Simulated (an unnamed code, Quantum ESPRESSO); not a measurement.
# Screening and band shifts of bismuthene, 1 layer, part 3 of 5

Aim: how bismuthene, 1 layer screens a field along its normal, and what the field does to its bands.

Quantum ESPRESSO 7.5; plane-wave DFT, PBE, GBRV ultrasoft pseudopotentials; geometry and cross-check by the unnamed code with PAW datasets.

So far. Step 3 (Self-consistent run: no field): The run needed 12 iterations to bring the estimated error under 1e-09 Ry; the largest force on any atom, held or free, is 0.01 eV/Å. Step 4 (Electrostatic potential): The vacuum is flat to 0.2 meV/Å, so its level is well defined. Inside the slab the curve depends on the local part of the pseudopotentials; only the vacuum level has a meaning of its own.

### 5. Bands along a path: no field

The density is frozen and the levels are solved along a path.

Contents of f0.bands.in:

```
&control
  prefix = 'f0.bands'
  outdir = './out'
  pseudo_dir = './pseudo'
  calculation = 'bands'
  tefield = .true.
  dipfield = .true.
/
&system
  ibrav = 0
  nat = 2
  ntyp = 1
  ecutwfc = 40
  ecutrho = 200
  occupations = 'smearing'
  smearing = 'fd'
  degauss = 0.004
  edir = 3
  emaxpos = 0.97
  eopreg = 0.04
  eamp = 0.0
  nbnd = 21
/
&electrons
  conv_thr = 1e-07
  mixing_beta = 0.4
  electron_maxstep = 120
  mixing_mode = 'local-TF'
/
ATOMIC_SPECIES
  Bi  208.9804  bi_pbe_v1.uspp.F.UPF
CELL_PARAMETERS angstrom
  4.34877137279949 -0.00000000000000 0.00000000000000
  -2.17438568639975 3.76614648409489 -0.00000000000000
  0.00000000000000 0.00000000000000 18.74000000000000
ATOMIC_POSITIONS crystal
  Bi  0.666666666667 0.333333333333 0.454114182466
  Bi  0.333333333333 0.666666666667 0.545885817534
K_POINTS crystal_b
4
  0.0000000000 0.0000000000 0.0000000000 14
  0.5000000000 0.0000000000 0.0000000000 14
  0.3333333333 0.3333333333 0.0000000000 14
  0.0000000000 0.0000000000 0.0000000000 1
```

On the command line:

```
$ cp -r out/f0.save out/f0.bands.save
$ cp out/f0.xml out/f0.bands.xml
$ OMP_NUM_THREADS=1 mpirun -n 4 pw.x -nk 4 -in f0.bands.in > f0.bands.out
```

The log of the run:

```text
[banner, memory and clock lines left out]
Program PWSCF v.7.5 starts

          URL

     Presently no symmetry can be used with electric field

     Atomic positions and unit cell read from directory:
     ./out/f0.bands.save/

     G-vector sticks info

     bravais-lattice index     =            0
     lattice parameter (alat)  =       8.2180  a.u.
     unit-cell volume          =    2071.2378 (a.u.)^3
     number of atoms/cell      =            2
     number of atomic types    =            1
     number of electrons       =        30.00
     number of Kohn-Sham states=           21
     kinetic-energy cutoff     =      40.0000  Ry
     charge density cutoff     =     200.0000  Ry
     Exchange-correlation= SLA  PW   PBE  PBE
                           (   1   4   3   4   0   0   0)

     celldm(1)=   8.217987  celldm(2)=   0.000000  celldm(3)=   0.000000
     celldm(4)=   0.000000  celldm(5)=   0.000000  celldm(6)=   0.000000

     crystal axes: (cart. coord. in units of alat)
               a(1) = (   1.000000  -0.000000   0.000000 )
               a(2) = (  -0.500000   0.866025  -0.000000 )
               a(3) = (   0.000000   0.000000   4.309263 )

     reciprocal axes: (cart. coord. in units 2 pi/alat)
               b(1) = (  1.000000  0.577350 -0.000000 )
               b(2) = (  0.000000  1.154701 -0.000000 )
               b(3) = (  0.000000  0.000000  0.232058 )

     PseudoPot. # 1 for Bi read from file:
     ./pseudo/bi_pbe_v1.uspp.F.UPF
     Pseudo is Ultrasoft + core correction, Zval = 15.0
     Generated by new atomic code, or converted to UPF format
     Using radial grid of  899 points,  6 beta functions with:
                l(1) =   0
                l(2) =   0
                l(3) =   1
                l(4) =   1
                l(5) =   2
                l(6) =   2
     Q(r) pseudized with  6 coefficients,  rinner =    1.000   1.000   1.000
                                                       1.000   1.000

     atomic species   valence    mass     pseudopotential
     Bi               15.00   208.98040     Bi( 1.00)

     No symmetry found

   Cartesian axes

     site n.     atom                  positions (alat units)
         1        Bi     tau(   1) = (   0.5000000   0.2886751   1.9568975  )
         2        Bi     tau(   2) = (  -0.0000000   0.5773503   2.3523656  )

     number of k points=    43  Fermi-Dirac smearing, width (Ry)=  0.0040
                       cart. coord. in units 2pi/alat
        k(    1) = (   0.0000000   0.0000000   0.0000000), wk =   0.0465116
        k(    2) = (   0.0357143   0.0206197   0.0000000), wk =   0.0465116
        k(    3) = (   0.0714286   0.0412393   0.0000000), wk =   0.0465116
        k(    4) = (   0.1071429   0.0618590   0.0000000), wk =   0.0465116
        k(    5) = (   0.1428571   0.0824786   0.0000000), wk =   0.0465116
        k(    6) = (   0.1785714   0.1030983   0.0000000), wk =   0.0465116
        k(    7) = (   0.2142857   0.1237179   0.0000000), wk =   0.0465116
        k(    8) = (   0.2500000   0.1443376   0.0000000), wk =   0.0465116
        k(    9) = (   0.2857143   0.1649572   0.0000000), wk =   0.0465116
        k(   10) = (   0.3214286   0.1855769   0.0000000), wk =   0.0465116
        k(   11) = (   0.3571429   0.2061965   0.0000000), wk =   0.0465116
        k(   12) = (   0.3928571   0.2268162   0.0000000), wk =   0.0465116
        k(   13) = (   0.4285714   0.2474358   0.0000000), wk =   0.0465116
        k(   14) = (   0.4642857   0.2680555   0.0000000), wk =   0.0465116
        k(   15) = (   0.5000000   0.2886751   0.0000000), wk =   0.0465116
        k(   16) = (   0.4880952   0.3092948   0.0000000), wk =   0.0465116
        k(   17) = (   0.4761905   0.3299144   0.0000000), wk =   0.0465116
        k(   18) = (   0.4642857   0.3505341   0.0000000), wk =   0.0465116
        k(   19) = (   0.4523810   0.3711537   0.0000000), wk =   0.0465116
        k(   20) = (   0.4404762   0.3917734   0.0000000), wk =   0.0465116
        k(   21) = (   0.4285714   0.4123930   0.0000000), wk =   0.0465116
        k(   22) = (   0.4166667   0.4330127   0.0000000), wk =   0.0465116
        k(   23) = (   0.4047619   0.4536324   0.0000000), wk =   0.0465116
        k(   24) = (   0.3928571   0.4742520   0.0000000), wk =   0.0465116
        k(   25) = (   0.3809524   0.4948717   0.0000000), wk =   0.0465116
        k(   26) = (   0.3690476   0.5154913   0.0000000), wk =   0.0465116
        k(   27) = (   0.3571429   0.5361110   0.0000000), wk =   0.0465116
        k(   28) = (   0.3452381   0.5567306   0.0000000), wk =   0.0465116
        k(   29) = (   0.3333333   0.5773503   0.0000000), wk =   0.0465116
        k(   30) = (   0.3095238   0.5361110   0.0000000), wk =   0.0465116
        k(   31) = (   0.2857143   0.4948717   0.0000000), wk =   0.0465116
        k(   32) = (   0.2619048   0.4536324   0.0000000), wk =   0.0465116
        k(   33) = (   0.2380952   0.4123930   0.0000000), wk =   0.0465116
        k(   34) = (   0.2142857   0.3711537   0.0000000), wk =   0.0465116
        k(   35) = (   0.1904762   0.3299144   0.0000000), wk =   0.0465116
        k(   36) = (   0.1666667   0.2886751   0.0000000), wk =   0.0465116
        k(   37) = (   0.1428571   0.2474358   0.0000000), wk =   0.0465116
        k(   38) = (   0.1190476   0.2061965   0.0000000), wk =   0.0465116
        k(   39) = (   0.0952381   0.1649572   0.0000000), wk =   0.0465116
        k(   40) = (   0.0714286   0.1237179   0.0000000), wk =   0.0465116
        k(   41) = (   0.0476190   0.0824786   0.0000000), wk =   0.0465116
        k(   42) = (   0.0238095   0.0412393   0.0000000), wk =   0.0465116
        k(   43) = (   0.0000000   0.0000000   0.0000000), wk =   0.0465116

     Dense  grid:    98949 G-vectors     FFT dimensions: (  40,  40, 160)

     Smooth grid:    70907 G-vectors     FFT dimensions: (  36,  36, 144)

     Check: negative core charge=   -0.000006

     The potential is recalculated from file :
     ./out/f0.bands.save/charge-density

     negative rho (up, down):  8.801E-02 0.000E+00

     Adding external electric field

     Computed dipole along edir(3) :
        Dipole                0.0000 Ry au,          0.0001 Debye
        Dipole field          0.0000 Ry au,

        Potential amp.       -0.0000 Ry
        Total length         33.9969 bohr

     Starting wfcs are   18 randomized atomic wfcs +    3 random wfcs

     Band Structure Calculation
     Davidson diagonalization with overlap

     ethr =  3.33E-10,  avg # of iterations = 47.6

     End of band structure calculation

          k = 0.0000 0.0000 0.0000 (  8885 PWs)   bands (ev):

[...]
-23.5840 -23.4866 -23.4682 -23.3955 -23.3825 -23.3565 -23.3438 -23.3350
   -23.2808 -23.1918 -11.9918 -10.4024  -4.0187  -2.5339  -2.3818   0.2569
     1.3507   2.2148   3.8863   4.4031   4.7401

          k = 0.4643 0.2681 0.0000 (  8870 PWs)   bands (ev):

   -23.5835 -23.4837 -23.4612 -23.3860 -23.3743 -23.3655 -23.3512 -23.3461
   -23.2810 -23.1921 -11.8807 -10.5097  -4.0391  -2.6138  -2.4184   0.3426
     1.2550   2.2126   3.8627   4.6745   4.9764

          k = 0.5000 0.2887 0.0000 (  8874 PWs)   bands (ev):

   -23.5834 -23.4832 -23.4580 -23.3790 -23.3722 -23.3698 -23.3549 -23.3509
   -23.2811 -23.1921 -11.8385 -10.5508  -4.0448  -2.6417  -2.4307   0.3770
     1.2177   2.2117   3.8514   4.8285   5.1136

          k = 0.4881 0.3093 0.0000 (  8880 PWs)   bands (ev):

   -23.5834 -23.4828 -23.4578 -23.3797 -23.3748 -23.3672 -23.3542 -23.3511
   -23.2813 -23.1923 -11.8348 -10.5535  -4.0434  -2.6416  -2.4521   0.4091
     1.2142   2.1913   3.8585   4.8486   5.1183

          k = 0.4762 0.3299 0.0000 (  8864 PWs)   bands (ev):

   -23.5832 -23.4817 -23.4570 -23.3817 -23.3784 -23.3637 -23.3524 -23.3517
   -23.2818 -23.1926 -11.8237 -10.5617  -4.0392  -2.6415  -2.5124   0.5013
     1.2025   2.1353   3.8802   4.9036   5.1325

          k = 0.4643 0.3505 0.0000 (  8848 PWs)   bands (ev):

   -23.5832 -23.4798 -23.4557 -23.3844 -23.3821 -23.3603 -23.3528 -23.3498
   -23.2828 -23.1931 -11.8052 -10.5755  -4.0330  -2.6417  -2.6016   0.6430
     1.1793   2.0575   3.9171   4.9812   5.1563

          k = 0.4524 0.3712 0.0000 (  8838 PWs)   bands (ev):

   -23.5830 -23.4772 -23.4538 -23.3877 -23.3857 -23.3574 -23.3540 -23.3468
   -23.2843 -23.1938 -11.7793 -10.5950  -4.0260  -2.7070  -2.6430   0.8204
     1.1397   1.9755   3.9705   5.0680   5.1897

          k = 0.4405 0.3918 0.0000 (  8850 PWs)   bands (ev):

   -23.5829 -23.4740 -23.4515 -23.3913 -23.3894 -23.3574 -23.3529 -23.3436
   -23.2861 -23.1946 -11.7463 -10.6206  -4.0198  -2.8165  -2.6462   1.0196
     1.0790   1.9058   4.0422   5.1551   5.2331

          k = 0.4286 0.4124 0.0000 (  8850 PWs)   bands (ev):

   -23.5827 -23.4702 -23.4485 -23.3951 -23.3931 -23.3598 -23.3499 -23.3403
   -23.2883 -23.1956 -11.7062 -10.6524  -4.0168  -2.9192  -2.6524   0.9966
     1.2276   1.8588   4.1342   5.2392   5.2867

          k = 0.4167 0.4330 0.0000 (  8856 PWs)   bands (ev):

   -23.5826 -23.4659 -23.4450 -23.3990 -23.3967 -23.3631 -23.3469 -23.3370
   -23.2909 -23.1966 -11.6591 -10.6909  -4.0196  -3.0062  -2.6630   0.8980
     1.4320   1.8367   4.2491   5.3206   5.3511

          k = 0.4048 0.4536 0.0000 (  8862 PWs)   bands (ev):

   -23.5824 -23.4610 -23.4409 -23.4029 -23.4003 -23.3670 -23.3439 -23.3337
   -23.2938 -23.1975 -11.6053 -10.7362  -4.0302  -3.0704  -2.6794   0.7927
     1.6213   1.8361   4.3885   5.4004   5.4264

          k = 0.3929 0.4743 0.0000 (  8862 PWs)   bands (ev):

   -23.5822 -23.4557 -23.4363 -23.4068 -23.4039 -23.3716 -23.3411 -23.3305
   -23.2970 -23.1984 -11.5450 -10.7886  -4.0492  -3.1079  -2.7030   0.6902
     1.7854   1.8518   4.5521   5.4332   5.4784

          k = 0.3810 0.4949 0.0000 (  8862 PWs)   bands (ev):

   -23.5820 -23.4500 -23.4311 -23.4106 -23.4073 -23.3768 -23.3385 -23.3273
   -23.3005 -23.1991 -11.4784 -10.8481  -4.0745  -3.1184  -2.7350   0.5985
     1.8792   1.9158   4.7349   5.3455   5.5514

          k = 0.3690 0.5155 0.0000 (  8862 PWs)   bands (ev):

   -23.5819 -23.4441 -23.4254 -23.4143 -23.4107 -23.3827 -23.3361 -23.3241
   -23.3042 -23.1998 -11.4059 -10.9149  -4.1019  -3.1042  -2.7762   0.5231
     1.9147   2.0072   4.9198   5.2771   5.6100

          k = 0.3571 0.5361 0.0000 (  8856 PWs)   bands (ev):

   -23.5817 -23.4381 -23.4201 -23.4166 -23.4141 -23.3892 -23.3340 -23.3211
   -23.3081 -23.2002 -11.3278 -10.9888  -4.1265  -3.0693  -2.8268   0.4676
     1.9551   2.0573   5.0496   5.2830   5.6360

          k = 0.3452 0.5567 0.0000 (  8848 PWs)   bands (ev):

   -23.5816 -23.4326 -23.4211 -23.4173 -23.4112 -23.3962 -23.3323 -23.3181
   -23.3119 -23.2004 -11.2446 -11.0695  -4.1438  -3.0178  -2.8862   0.4341
     1.9981   2.0673   5.0712   5.4018   5.6096

          k = 0.3333 0.5774 0.0000 (  8862 PWs)   bands (ev):

   -23.5816 -23.4300 -23.4206 -23.4205 -23.4039 -23.4038 -23.3317 -23.3153
   -23.3152 -23.2005 -11.1566 -11.1566  -4.1501  -2.9532  -2.9532   0.4230
     2.0412   2.0412   5.0677   5.5281   5.5282

          k = 0.3095 0.5361 0.0000 (  8838 PWs)   bands (ev):

   -23.5817 -23.4345 -23.4275 -23.4195 -23.4091 -23.3872 -23.3355 -23.3178
   -23.3098 -23.2002 -11.3477 -10.9687  -4.1214  -3.1020  -2.7952   0.4650
     1.9040   2.1186   5.0838   5.2684   5.5620

          k = 0.2857 0.4949 0.0000 (  8854 PWs)   bands (ev):

   -23.5822 -23.4411 -23.4406 -23.4297 -23.3955 -23.3691 -23.3452 -23.3160
   -23.3046 -23.1993 -11.5564 -10.7692  -4.0308  -3.2537  -2.6123   0.5804
     1.6957   2.1692   4.9638   5.0089   5.4363

          k = 0.2619 0.4536 0.0000 (  8844 PWs)   bands (ev):

   -23.5829 -23.4598 -23.4464 -23.4351 -23.3817 -23.3571 -23.3499 -23.3132
   -23.2997 -23.1979 -11.7758 -10.5641  -3.8776  -3.3873  -2.4174   0.7495
     1.4599   2.1797   4.6506   4.7242   5.2380

          k = 0.2381 0.4124 0.0000 (  8824 PWs)   bands (ev):

   -23.5840 -23.4792 -23.4515 -23.4396 -23.3699 -23.3681 -23.3304 -23.3105
   -23.2948 -23.1962 -11.9987 -10.3605  -3.6656  -3.4833  -2.2228   0.9472
     1.2282   2.1494   4.3443   4.3950   4.9389

          k = 0.2143 0.3712 0.0000 (  8832 PWs)   bands (ev):

   -23.5853 -23.4985 -23.4561 -23.4437 -23.3831 -23.3551 -23.3126 -23.3080
   -23.2884 -23.1945 -12.2183 -10.1659  -3.5254  -3.4016  -2.0413   1.0233
     1.1381   2.0986   4.0572   4.0801   4.6805

          k = 0.1905 0.3299 0.0000 (  8842 PWs)   bands (ev):

   -23.5869 -23.5171 -23.4600 -23.4473 -23.3962 -23.3431 -23.3058 -23.3001
   -23.2774 -23.1928 -12.4284  -9.9877  -3.5007  -3.0942  -1.8859   0.8624
     1.2673   2.0702   3.7920   3.7988   4.4659

          k = 0.1667 0.2887 0.0000 (  8826 PWs)   bands (ev):

   -23.5886 -23.5345 -23.4631 -23.4506 -23.4088 -23.3322 -23.3039 -23.2938
   -23.2611 -23.1912 -12.6240  -9.8322  -3.4003  -2.7549  -1.7676   0.7585
     1.2814   2.0977   3.5344   3.5762   4.2880

          k = 0.1429 0.2474 0.0000 (  8832 PWs)   bands (ev):

   -23.5904 -23.5503 -23.4657 -23.4537 -23.4203 -23.3227 -23.3022 -23.2903
   -23.2439 -23.1898 -12.8007  -9.7033  -3.2196  -2.3989  -1.6910   0.7203
     1.1907   2.1378   3.3088   3.3919   4.1336

          k = 0.1190 0.2062 0.0000 (  8849 PWs)   bands (ev):

   -23.5922 -23.5641 -23.4677 -23.4570 -23.4301 -23.3147 -23.3009 -23.2878
   -23.2277 -23.1886 -12.9552  -9.6021  -2.9593  -2.0504  -1.6479   0.7516
     1.0363   2.1156   3.1155   3.2367   3.9916

          k = 0.0952 0.1650 0.0000 (  8861 PWs)   bands (ev):

   -23.5938 -23.5758 -23.4692 -23.4606 -23.4379 -23.3083 -23.2997 -23.2858
   -23.2135 -23.1877 -13.0849  -9.5271  -2.6248  -1.7778  -1.5840   0.8323
     0.8538   2.0072   2.9541   3.0936   3.8569

          k = 0.0714 0.1237 0.0000 (  8881 PWs)   bands (ev):

   -23.5952 -23.5850 -23.4703 -23.4645 -23.4432 -23.3035 -23.2989 -23.2843
   -23.2018 -23.1870 -13.1876  -9.4749  -2.2266  -1.7167  -1.3777   0.5665
     1.0242   1.8450   2.8232   2.9621   3.7277

          k = 0.0476 0.0825 0.0000 (  8889 PWs)   bands (ev):

   -23.5963 -23.5917 -23.4709 -23.4680 -23.4464 -23.3003 -23.2983 -23.2830
   -23.1932 -23.1865 -13.2620  -9.4413  -1.7814  -1.7242  -1.1817   0.2227
     1.2436   1.6884   2.7204   2.8582   3.6028

          k = 0.0238 0.0412 0.0000 (  8867 PWs)   bands (ev):

   -23.5969 -23.5958 -23.4712 -23.4705 -23.4479 -23.2984 -23.2979 -23.2821
   -23.1878 -23.1861 -13.3070  -9.4229  -1.7360  -1.3218  -1.0612  -0.1813
     1.4540   1.5837   2.6455   2.7935   3.4933

          k = 0.0000 0.0000 0.0000 (  8885 PWs)   bands (ev):

   -23.5972 -23.5972 -23.4713 -23.4713 -23.4484 -23.2979 -23.2979 -23.2819
   -23.1861 -23.1861 -13.3221  -9.4170  -1.7408  -1.0213  -1.0213  -0.4652
     1.5480   1.5480   2.6141   2.7718   3.4447

     XML data file, pseudopotentials, collected wavefunctions

```

Band numbers count within the set of bands kept for display. The electronic bands at the labelled points (eV, zero at the highest filled level of the SCF mesh; v1 is the highest filled band, c1 the lowest empty one):

| point | v3 | v2 | v1 | c1 | c2 | c3 | c4 |
| --- | --- | --- | --- | --- | --- | --- | --- |
| Γ | -0.72 | 0.00 | 0.00 | 0.56 | 2.57 | 2.57 | 3.64 |
| M | -3.02 | -1.62 | -1.41 | 1.40 | 2.24 | 3.23 | 4.87 |
| K | -3.13 | -1.93 | -1.93 | 1.44 | 3.06 | 3.06 | 6.09 |
| Γ | -0.72 | 0.00 | 0.00 | 0.56 | 2.57 | 2.57 | 3.64 |

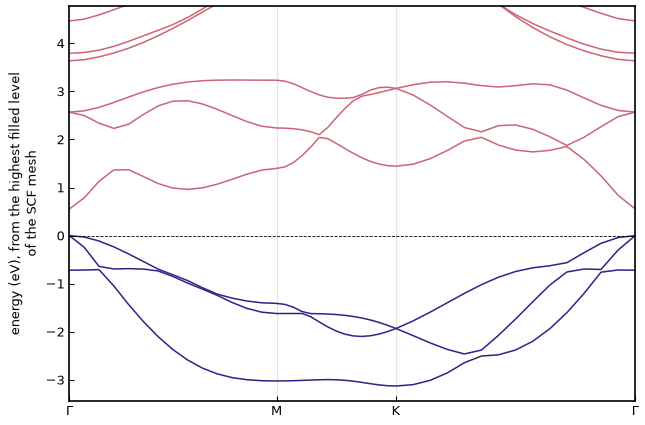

Electronic bands along the path; lines of filled and empty bands in two colours.

Along this path the valence top lies at Γ and the conduction bottom at Γ.

### 6. SCF with pw.x: field 0.1 V/Å

eamp is the field in Hartree atomic units (1 a.u. = 51.42 V/Å). With dipfield on, it is the field in the vacuum beside an isolated sheet. The run starts from the density of the one before.

Contents of f1.in:

```
&control
  prefix = 'f1'
  outdir = './out'
  pseudo_dir = './pseudo'
  calculation = 'scf'
  tprnfor = .true.
  tefield = .true.
  dipfield = .true.
/
&system
  ibrav = 0
  nat = 2
  ntyp = 1
  ecutwfc = 40
  ecutrho = 200
  occupations = 'smearing'
  smearing = 'fd'
  degauss = 0.004
  edir = 3
  emaxpos = 0.97
  eopreg = 0.04
  eamp = 0.00194469
/
&electrons
  conv_thr = 1e-09
  mixing_beta = 0.4
  electron_maxstep = 120
  mixing_mode = 'plain'
  startingpot = 'file'
/
ATOMIC_SPECIES
  Bi  208.9804  bi_pbe_v1.uspp.F.UPF
CELL_PARAMETERS angstrom
  4.34877137279949 -0.00000000000000 0.00000000000000
  -2.17438568639975 3.76614648409489 -0.00000000000000
  0.00000000000000 0.00000000000000 18.74000000000000
ATOMIC_POSITIONS crystal
  Bi  0.666666666667 0.333333333333 0.454114182466
  Bi  0.333333333333 0.666666666667 0.545885817534
K_POINTS automatic
  6 6 1 0 0 0
```

On the command line:

```
$ cp -r out/f0.save out/f1.save
$ OMP_NUM_THREADS=1 mpirun -n 4 pw.x -nk 2 -in f1.in > f1.out
```

The log of the run:

```text
[banner, memory and clock lines left out]
Program PWSCF v.7.5 starts
[...]
number of electrons       =        30.00
     number of Kohn-Sham states=           19
     kinetic-energy cutoff     =      40.0000  Ry
     charge density cutoff     =     200.0000  Ry
[...]
number of k points=    20  Fermi-Dirac smearing, width (Ry)=  0.0040
[...]
Dense  grid:    98949 G-vectors     FFT dimensions: (  40,  40, 160)
[...]
The initial density is read from file :
[...]
negative rho (up, down):  8.801E-02 0.000E+00
[...]
Starting wfcs are   18 randomized atomic wfcs +    1 random wfcs
[...]
negative rho (up, down):  8.805E-02 0.000E+00
[...]
estimated scf accuracy    <       0.01150871 Ry
[...]
negative rho (up, down):  8.805E-02 0.000E+00
[...]
estimated scf accuracy    <       0.09694504 Ry
[...]
negative rho (up, down):  8.805E-02 0.000E+00
[...]
estimated scf accuracy    <       0.00002685 Ry
[...]
negative rho (up, down):  8.804E-02 0.000E+00
[...]
estimated scf accuracy    <       0.00000794 Ry
[...]
negative rho (up, down):  8.803E-02 0.000E+00
[...]
estimated scf accuracy    <       0.00000044 Ry
[...]
negative rho (up, down):  8.802E-02 0.000E+00
[...]
estimated scf accuracy    <       0.00000007 Ry
[...]
negative rho (up, down):  8.801E-02 0.000E+00
[...]
estimated scf accuracy    <       0.00000001 Ry
[...]
negative rho (up, down):  8.801E-02 0.000E+00
[...]
estimated scf accuracy    <          2.9E-09 Ry
[...]
negative rho (up, down):  8.801E-02 0.000E+00
[...]
Computed dipole along edir(3) :
        Dipole                0.0814 Ry au,          0.2069 Debye
        Dipole field          0.0005 Ry au,
        E field amplitude [Ha a.u.]:  1.9447E-03
        Potential amp.        0.0986 Ry
        Total length         33.9969 bohr
[...]
the Fermi energy is    -0.7113 ev
!    total energy              =    -370.52749675 Ry
     estimated scf accuracy    <          6.2E-10 Ry
     smearing contrib. (-TS)   =      -0.00002311 Ry
     internal energy E=F+TS    =    -370.52747364 Ry
[...]
one-electron contribution =    -873.81038811 Ry
     hartree contribution      =     443.52528363 Ry
     xc contribution           =    -129.18152082 Ry
     ewald contribution        =     188.93942804 Ry
     electric field correction =      -0.00027638 Ry
     convergence has been achieved in   9 iterations
     negative rho (up, down):  8.801E-02 0.000E+00
[...]
Total force =     0.000516     Total SCF correction =     0.000194
[...]
```

Read from the output:

| Property | Result |
| --- | --- |
| free energy | -5041.2834 eV |
| energy at zero smearing | -5041.2833 eV |
| Fermi energy | -0.7113 eV |
| dipole along the normal | 0.04308 e·Å |
| valence top, on the run's zero | -1.008 eV |
| conduction bottom, on the run's zero | -0.4523 eV |

The dipole goes from 0.0000 to 0.0431 e Å, 0.4305 e Å per V/Å.

### 7. Potential by pp.x

Contents of f1.pot.in:

```
&inputpp
  prefix = 'f1'
  outdir = './out'
  filplot = 'f1.pot.dat'
  plot_num = 11
/
```

On the command line:

```
$ OMP_NUM_THREADS=1 mpirun -n 4 pp.x -in f1.pot.in > f1.pot.out
```

This step gave:

* slope of the potential above: 0.1001 eV/Å
* upper vacuum line continued to the top atoms, over the valence top: 4.040 eV
* slope of the potential below: 0.09980 eV/Å
* lower vacuum line continued to the bottom atoms, over the valence top: 4.343 eV

The slope in the vacuum is 0.100 eV/Å for an applied 0.10 V/Å, as it should be.

(Continued in part 4 of 5.)

[Logs are printed without paths, hosts, clocks, repeated set-up lines and the standing remarks that a program may print on its own settings, such as how far it seeks lower states.]

[Hosts, paths, dates, database ids (printed as entryN), source tags and the programs' standing remarks are cut or masked in the printed files.]

[Maps of the electrostatic potential energy from the unnamed code leave out the sawtooth potential of an applied field or a dipole correction, so their vacuum need not be flat; planar profiles and work functions include it.]
